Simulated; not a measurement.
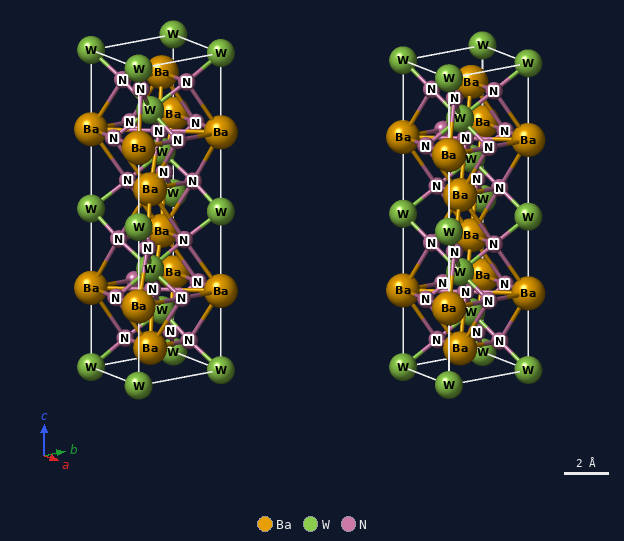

Two geometries of crystalline BaWN3 (built on the rhombohedral perovskite type) (coarse preliminary run), drawn at one scale. One is the start of a relaxation, the other its converged end. The picture is a ball-and-stick view of the conventional cell (3 times the calculation's cell), seen slightly off an axis. Lengths and directions refer to the drawn axes.

Computed with DFT PBE, scalar-relativistic, plane waves, PAW. Settings: plane-wave cutoff 420 eV; k-point mesh 6 × 6 × 6; occupations gaussian; smearing width 0.1 eV; no spin polarisation; cell and atoms relaxed; force threshold 0.04 eV/Å; at most 70 steps.

### Which of the two is the end point?

The right one is the relaxed one. Case: rhombohedral perovskite type (R-3c, No. 167). Over 4 accepted moves (6 points after the start) the energy falls by 108 meV per atom. The largest force component goes from 0.51 to under 0.0001 eV/Å. Pressure: −16.73 GPa at the start and 0.00 GPa at the end. At 2 points the geometry stayed and the basis and grid were re-selected for the new cell (energy shift of 2.3 meV per atom at most each time). The largest moves relative to the cell, 0.14 Å, are those of N atoms. Ba and W stay in place. The drawn cell changes as follows: a = b 5.996 → 5.788 Å (−3.5 %), c 14.655 → 14.176 Å (−3.3 %); the volume changes by −9.9 %. Some distances before and after: Ba–N 3.148 → 2.894 Å, Ba–W 3.671 → 3.544 Å, Ba–N 2.998 → 2.894 Å, N–W 2.124 → 2.046 Å. Among the angles between lasting bonds that change: W–N–W 171.9° → 180.0°, Ba–N–Ba 174.3° → 180.0°, Ba–N–W 86.0° → 90.0°. The space group (tolerance 0.01 Å) goes from R-3c (No. 167) to Pm-3m (No. 221). The run took 120 s on 1 thread of Arm Neoverse V1, on a shared host, peak memory 0.54 GiB.
